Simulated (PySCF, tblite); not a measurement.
# CH₉ClGe₂Si: geometry, infrared bands and NMR shifts

Wanted: the infrared bands and NMR shifts of CH₉ClGe₂Si (`[SiH3][CH2][Ge@H]([Cl])[GeH3]`), by calculation.

The runs use tblite 0.8.0 and PySCF 2.14.0, with density-fitted response routines of our own; the level of theory stands in each step. All values are computed, except where a source is named. Atoms are numbered from 0 throughout.

## Step 1: The starting structure

14 atoms, charge 0, multiplicity 1; geometry from: force field or distance geometry start.

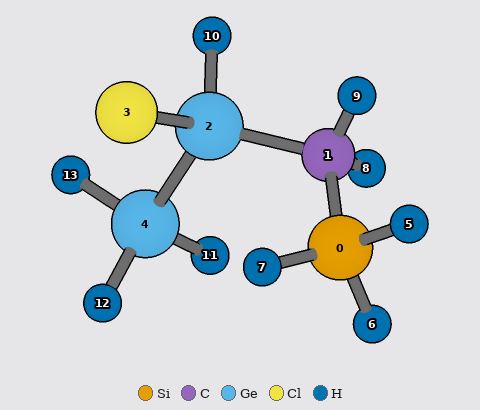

The starting geometry (silicon amber, carbon purple, germanium blue, chlorine yellow, hydrogen blue), atoms numbered; sticks join atoms by distance.

## Step 2: Geometry optimisation with GFN2-xTB

The job: settings as JSON, then the geometry in Å.

```
{"job": {"kind": "relax", "xc": "GFN2-xTB", "basis": "xTB"}, "charge": 0, "multiplicity": 1}
Si    -2.021900     0.277000    -0.400400
C     -1.092900    -0.294800     1.073100
Ge     0.703900     0.419200     1.224900
Cl     0.774500     2.574500     1.036800
Ge     2.247000    -0.575900    -0.275100
H     -3.415800     0.567500     0.049900
H     -2.123600    -0.793400    -1.395800
H     -1.512300     1.518800    -0.982600
H     -1.063400    -1.411800     1.065300
H     -1.651500     0.035400     1.996600
H      1.191500     0.077500     2.658400
H      1.996800    -2.088400    -0.471300
H      2.288700     0.115100    -1.652000
H      3.678500    -0.421200     0.330100
```

Launch:

```console
$ OMP_NUM_THREADS=1 python probes_run.py task.json out
```

This one command runs all jobs of the session in turn.

Standard output:

```text
step      E/eV     max force
  0    -459.85796    2.040
  1    -459.97990    0.683
  2    -460.01927    0.516
  3    -460.04587    0.565
  4    -460.06492    0.341
  5    -460.07631    0.309
  6    -460.08483    0.260
  7    -460.09036    0.248
  8    -460.09518    0.214
  9    -460.09946    0.209
 10    -460.10313    0.164
 11    -460.10571    0.124
 12    -460.10758    0.127
 13    -460.10905    0.112
 14    -460.11017    0.104
 15    -460.11094    0.076
 16    -460.11152    0.060
 17    -460.11208    0.068
 18    -460.11264    0.080
 19    -460.11313    0.085
 20    -460.11356    0.078
 21    -460.11405    0.086
 22    -460.11465    0.091
 23    -460.11525    0.090
 24    -460.11570    0.056
 25    -460.11607    0.058
 26    -460.11656    0.081
 27    -460.11737    0.119
 28    -460.11849    0.139
 29    -460.11956    0.108
 30    -460.12038    0.065
 31    -460.12114    0.079
 32    -460.12218    0.133
 33    -460.12389    0.187
 34    -460.12625    0.198
 35    -460.12868    0.161
 36    -460.13095    0.152
 37    -460.13351    0.135
 38    -460.13611    0.197
 39    -460.13825    0.158
 40    -460.14072    0.154
 41    -460.14286    0.106
 42    -460.14581    0.151
 43    -460.14899    0.182
 44    -460.15399    0.208
 45    -460.15804    0.212
 46    -460.15946    0.126
 47    -460.16016    0.158
 48    -460.16144    0.062
 49    -460.16202    0.051
 50    -460.16329    0.064
 51    -460.16447    0.086
 52    -460.16582    0.086
 53    -460.16664    0.055
 54    -460.16709    0.050
 55    -460.16745    0.051
 56    -460.16808    0.066
 57    -460.16905    0.089
 58    -460.17015    0.086
 59    -460.17090    0.051
 60    -460.17128    0.048
 61    -460.17157    0.050
 62    -460.17207    0.071
 63    -460.17287    0.096
 64    -460.17381    0.090
 65    -460.17442    0.093
 66    -460.17467    0.046
 67    -460.17493    0.038
 68    -460.17523    0.037
 69    -460.17570    0.041
 70    -460.17625    0.043
 71    -460.17677    0.038
 72    -460.17703    0.039
 73    -460.17717    0.033
 74    -460.17728    0.028
 75    -460.17739    0.032
 76    -460.17753    0.030
 77    -460.17767    0.026
 78    -460.17780    0.025
 79    -460.17788    0.022
 80    -460.17794    0.020
 81    -460.17799    0.018
 82    -460.17805    0.018
 83    -460.17813    0.027
 84    -460.17822    0.028
 85    -460.17829    0.019
 86    -460.17833    0.014
 87    -460.17835    0.012
 88    -460.17837    0.017
 89    -460.17843    0.021
 90    -460.17853    0.036
 91    -460.17870    0.048
 92    -460.17888    0.040
 93    -460.17898    0.019
 94    -460.17901    0.014
 95    -460.17903    0.011
 96    -460.17906    0.015
 97    -460.17910    0.020
 98    -460.17916    0.021
 99    -460.17922    0.023
100    -460.17925    0.015
101    -460.17927    0.009
```

The steps of the relaxation: (not every step is listed)

```
step  energy from step 0 (eV)  largest force (eV/Å)
   0                   0.0000                2.0401
   1                  -0.1219                0.6832
   2                  -0.1613                0.5162
   3                  -0.1879                0.5647
   4                  -0.2070                0.3411
   5                  -0.2183                0.3093
   6                  -0.2269                0.2603
   7                  -0.2324                0.2482
   8                  -0.2372                0.2137
  16                  -0.2536                0.0601
  24                  -0.2577                0.0559
  32                  -0.2642                0.1335
  40                  -0.2828                0.1536
  48                  -0.3035                0.0624
  56                  -0.3101                0.0661
  64                  -0.3159                0.0904
  72                  -0.3191                0.0389
  80                  -0.3200                0.0196
  88                  -0.3204                0.0168
  96                  -0.3211                0.0154
  97                  -0.3211                0.0203
  98                  -0.3212                0.0213
  99                  -0.3213                0.0234
 100                  -0.3213                0.0149
 101                  -0.3213                0.0094
```

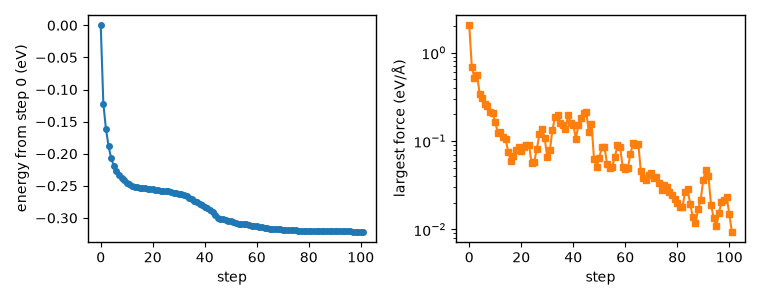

Energy and largest force along the relaxation.

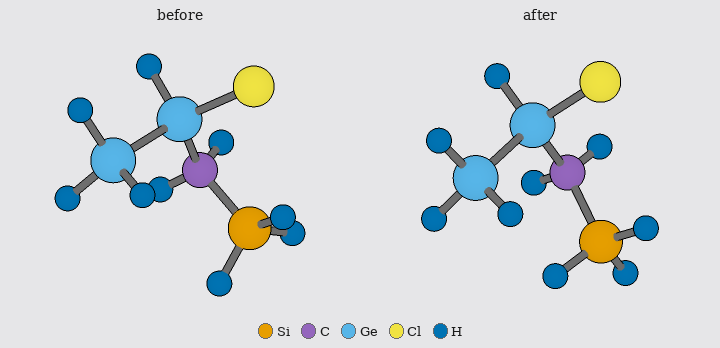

The geometry before (left) and after (right).

Close pairs (by a distance rule), those that changed most:

| bond | before (Å) | after (Å) | change (Å) |
| --- | --- | --- | --- |
| Si0–C1 | 1.833 | 1.899 | +0.065 |
| Ge4–H13 | 1.562 | 1.501 | -0.060 |
| C1–Ge2 | 1.939 | 1.990 | +0.051 |
| Ge2–Cl3 | 2.165 | 2.116 | -0.049 |
| Ge4–H11 | 1.546 | 1.502 | -0.044 |
| Ge4–H12 | 1.541 | 1.500 | -0.041 |
| C1–H9 | 1.129 | 1.089 | -0.039 |
| Ge2–Ge4 | 2.371 | 2.405 | +0.034 |

The final coordinates are the input of the step that follows.

## Step 3: Harmonic vibrations with GFN2-xTB

The job: settings as JSON, then the geometry in Å.

```
{"job": {"kind": "ir", "xc": "GFN2-xTB", "basis": "xTB"}, "charge": 0, "multiplicity": 1}
Si    -1.883921     0.184915    -0.493107
C     -1.200532    -0.063513     1.260856
Ge     0.744295     0.339456     1.389573
Cl     0.955866     2.443556     1.457888
Ge     2.090868    -0.562442    -0.387605
H     -3.314554    -0.131861    -0.478515
H     -1.173951    -0.735232    -1.394667
H     -1.672461     1.568342    -0.922506
H     -1.354312    -1.095891     1.573308
H     -1.733448     0.569018     1.969708
H      1.259508    -0.130204     2.768019
H      1.790186    -2.005897    -0.672047
H      1.925324     0.145017    -1.700156
H      3.566455    -0.525736    -0.112889
```

Standard output:

```text
mode    cm-1     km/mol
  1      36.5      0.19
  2      60.9      0.24
  3      76.9      1.38
  4      88.5      1.88
  5     105.4      1.94
  6     145.3      1.70
  7     182.0      6.45
  8     242.7      2.17
  9     366.9     52.77
 10     376.8     30.86
 11     387.6     15.26
 12     466.4      1.67
 13     492.2      9.46
 14     571.1     42.28
 15     620.0    398.12
 16     645.6    286.96
 17     685.0    241.41
 18     758.1     25.07
 19     773.2    135.03
 20     780.1    283.30
 21     785.5    166.07
 22     796.9    598.60
 23     858.9    128.91
 24     867.3    142.11
 25     978.4      0.94
 26    1081.2     51.02
 27    1426.2      2.38
 28    1673.2    528.21
 29    1919.7    192.20
 30    2016.2    513.89
 31    2022.5    503.71
 32    2192.0    259.48
 33    2250.6    348.28
 34    2259.2    271.67
 35    2968.3     37.57
 36    2974.5     15.94
```

Which atoms move in the most intense modes:

| cm⁻¹ | km/mol | atoms |
| --- | --- | --- |
| 620 | 398.1 | H10 66 % |
| 646 | 287.0 | H10 58 %, C1 16 % |
| 780 | 283.3 | H7 41 %, H6 38 %, H5 11 % |
| 797 | 598.6 | H5 19 %, H6 19 %, H7 14 %, Si0 13 % |
| 1673 | 528.2 | H10 98 % |
| 2016 | 513.9 | H13 52 %, H11 46 % |
| 2022 | 503.7 | H12 69 %, H11 16 %, H13 14 % |
| 2251 | 348.3 | H5 96 % |

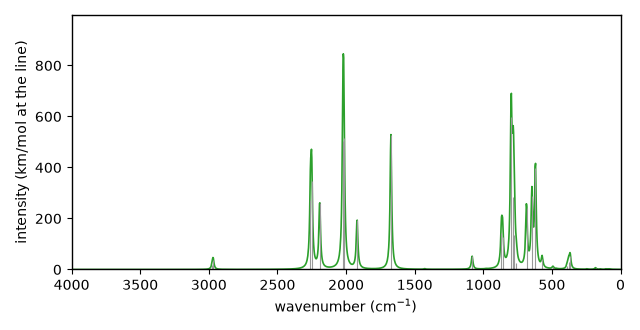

The infrared spectrum from these modes, unscaled. Lines are broadened to a width of 14 cm⁻¹ (Lorentzian).

## Step 4: NMR shieldings: PBE0/pcSseg-1

Settings changed since step 3:

```diff
@@ -1,2 +1,2 @@
-{"job": {"kind": "ir", "xc": "GFN2-xTB", "basis": "xTB"}, "charge": 0, "multiplicity": 1}
+{"job": {"kind": "nmr", "xc": "PBE0", "basis": "pcSseg-1"}, "charge": 0, "multiplicity": 1}
 Si    -1.883921     0.184915    -0.493107
```

Level: GIAO PBE0/pcSseg-1 NMR shielding, non-relativistic, gas phase.

Standard output:

```text
coarse grid: 54992 points
cycle   1  E = -4945.8235567573  dE = -1.211e+00  |g| = 1.236e+00  |ddm| = 3.516e+00
cycle   2  E = -4945.7580846964  dE =  6.547e-02  |g| = 1.291e+00  |ddm| = 1.355e+00
cycle   3  E = -4945.9327166452  dE = -1.746e-01  |g| = 1.333e-01  |ddm| = 9.209e-01
cycle   4  E = -4945.9359686355  dE = -3.252e-03  |g| = 4.163e-02  |ddm| = 1.595e-01
cycle   5  E = -4945.9363607514  dE = -3.921e-04  |g| = 7.096e-03  |ddm| = 4.064e-02
cycle   6  E = -4945.9363698446  dE = -9.093e-06  |g| = 2.030e-03  |ddm| = 8.154e-03
final grid: 109304 points
cycle   7  E = -4945.9363802414  dE =  5.053e-07  |g| = 2.461e-03  |ddm| = 5.255e-03
cycle   8  E = -4945.9363790399  dE =  1.201e-06  |g| = 3.343e-03  |ddm| = 6.362e-03
cycle   9  E = -4945.9363819866  dE = -2.947e-06  |g| = 3.000e-04  |ddm| = 3.507e-03
cycle  10  E = -4945.9363820002  dE = -1.368e-08  |g| = 3.539e-05  |ddm| = 2.511e-04
cycle  11  E = -4945.9363820005  dE = -2.174e-10  |g| = 4.547e-06  |ddm| = 2.842e-05
converged SCF energy = -4945.9363820005

GIAO shielding tensors (ppm)
atom      isotropic    diamagn.    paramagn.     s11        s22        s33       span
  0 Si     424.197     879.779    -455.582    401.628    410.347    460.617     58.989
  1 C      185.053     255.883     -70.831    161.122    191.992    202.044     40.923
  2 Ge    1317.636    2755.408   -1437.772   1173.452   1322.292   1457.163    283.711
  3 Cl    1012.294    1149.098    -136.805    938.196   1033.811   1064.874    126.678
  4 Ge    1672.224    2755.585   -1083.361   1643.966   1654.756   1717.950     73.984
  5 H       27.492      28.713      -1.221     23.489     24.746     34.241     10.752
  6 H       27.710      30.132      -2.422     22.997     28.340     31.794      8.797
  7 H       27.555      29.523      -1.968     23.542     27.008     32.117      8.575
  8 H       31.499      31.340       0.159     26.082     28.121     40.295     14.212
  9 H       31.080      29.898       1.182     25.586     28.630     39.026     13.440
 10 H       25.507      27.833      -2.326     19.018     20.325     37.178     18.160
 11 H       28.359      29.186      -0.827     21.164     23.202     40.711     19.548
 12 H       28.204      29.046      -0.841     21.359     23.491     39.763     18.404
 13 H       28.269      28.489      -0.220     21.267     22.532     41.009     19.742
```

It took 32 s on 1 thread of AMD EPYC 9R45, shared host; peak memory 1 GiB.

The references, computed at this level on geometries of the same kind, shield at (ppm): 1H TMS 31.72, 13C TMS 186.9, 29Si TMS 349.2, 73Ge GeMe4 1331, 35Cl HCl 950. Their shielding less the atom's gives the shift. The references are single molecules in the gas phase. Atoms listed in one row are averaged.

```
        atoms                                  environment  σ (ppm)  δ (ppm)
           C1                  sp3 CH2 bonded to Ge and Si    185.1      1.9
          H10  hydrogen on a germanium bonded to C, Cl, Ge    25.51     6.21
   H5, H6, H7            hydrogen on a silicon bonded to C    27.59     4.13
H11, H12, H13         hydrogen on a germanium bonded to Ge    28.28     3.44
           H9   hydrogen on an sp3 CH2 bonded to Ge and Si    31.08     0.64
           H8   hydrogen on an sp3 CH2 bonded to Ge and Si    31.50     0.22
          Si0                     silicon bonded to C, 3 H    424.2    -75.0
          Ge2             germanium bonded to C, Cl, Ge, H     1318       13
          Ge4                  germanium bonded to Ge, 3 H     1672     -341
          Cl3                        chlorine bonded to Ge     1012      -63
```

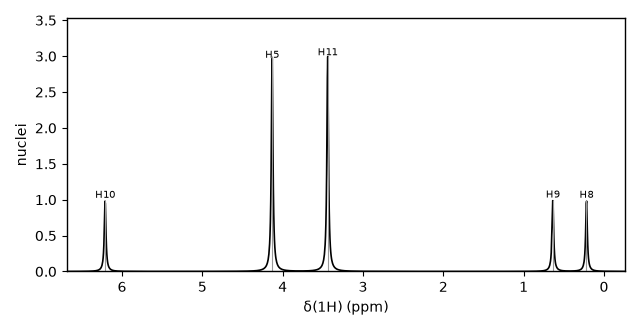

1H lines at the computed shifts, without couplings. Lines are broadened to a width of 0.02 ppm (Lorentzian).

Charges from the same density, by scheme (e):

```
atoms  Mulliken    IAO  Hirshfeld  ESP fit
  Si0      0.51   0.60       0.30     0.41
   C1     -0.77  -0.78      -0.24    -0.40
  Ge2      0.37   0.59       0.30     0.23
  Cl3     -0.33  -0.32      -0.16    -0.20
  Ge4      0.00   0.19       0.20     0.12
```

IAO charges:

Si0 0.60; C1 -0.78; Ge2 0.59; Cl3 -0.32; Ge4 0.19; H5 -0.11; H6 -0.12; H7 -0.11; H8 0.17; H9 0.17; H10 -0.08; H11 -0.07; H12 -0.06; H13 -0.06

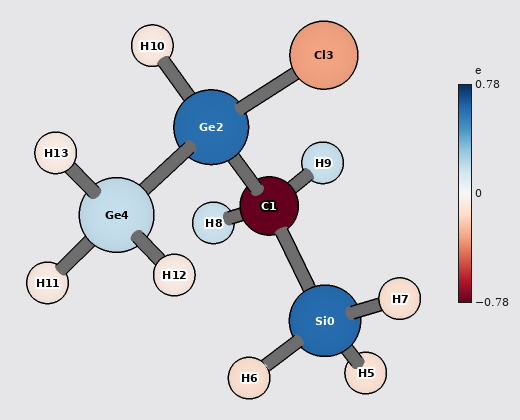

IAO charges, as colours on the atoms.

Mayer bond orders: Si0–C1 0.89, C1–Ge2 0.97, Ge2–Cl3 0.94, Ge2–Ge4 0.91.

Orbitals, density, ELF and potential are computed afterwards from the orbital file.

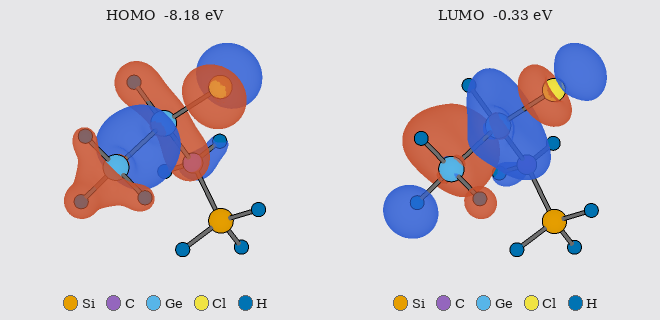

Frontier orbitals at PBE0/pcSseg-1; each surface holds 70 % of the orbital's density, blue and red mark the sign.

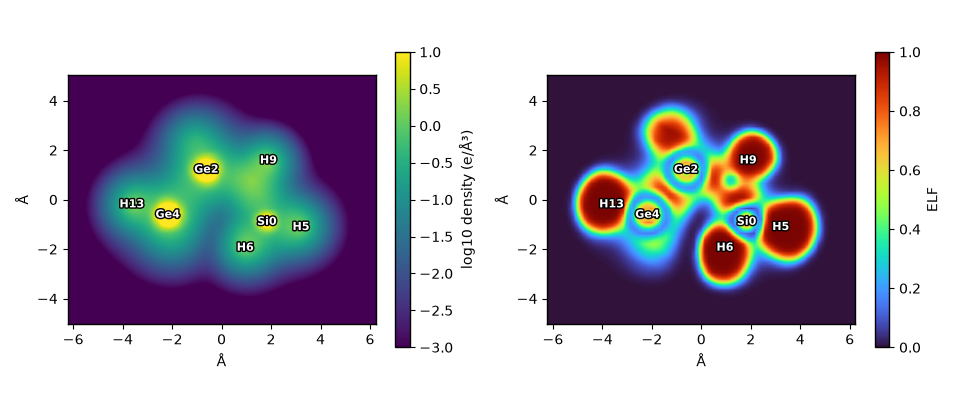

Density (left) and ELF (right) in a plane through or near 7 of the atoms.

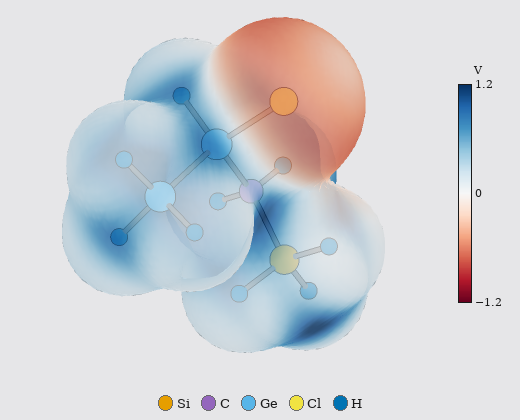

Electrostatic potential on the surface of density 0.002 e/bohr³; red is low, blue high. It runs from -0.63 V near Cl3 to 1.20 V near H8.

## Step 5: Outcome

| quantity | value |
| --- | --- |
| strongest single infrared mode (GFN2-xTB) | 797 cm⁻¹, 599 km/mol |
| zero-point energy (GFN2-xTB) | 49.9 kcal/mol |
| 13C shifts against TMS (PBE0/pcSseg-1) | 1.9 ppm |
| 1H shifts against TMS (PBE0/pcSseg-1, means over atoms taken as alike) | 6.21, 4.13, 3.44, 0.64, 0.22 ppm |
| 29Si shifts against TMS (PBE0/pcSseg-1) | -75.0 ppm |
| 73Ge shifts against GeMe4 (PBE0/pcSseg-1) | 13, -341 ppm |
| 35Cl shifts against HCl (PBE0/pcSseg-1) | -63 ppm |
| surface potential, least and greatest | -0.63 V and 1.20 V |

In words: Relaxing lowered the energy by 0.321 eV in 101 steps; the close pair that moved most is Si0–C1, from 1.833 to 1.899 Å. No mode is imaginary among the 36: a minimum at this level. The strongest single mode, at 797 cm⁻¹, is spread over several atoms, H5, H6, H7, Si0 among them. Unscaled tight-binding wavenumbers are off by several per cent, some by more. Its intensities can rank the bands wrongly. At PBE0/pcSseg-1: The largest span, 284 ppm, is at Ge2, where the paramagnetic term is -1438 ppm. By nearest atom (PBE0/pcSseg-1), the HOMO sits on Cl3 34 %; Ge2, Ge4 about 17 % each and the LUMO on Ge2 31 %; Cl3 21 %. Spin-orbit coupling is left out, which matters for shieldings and couplings at and beside the heavy atoms.
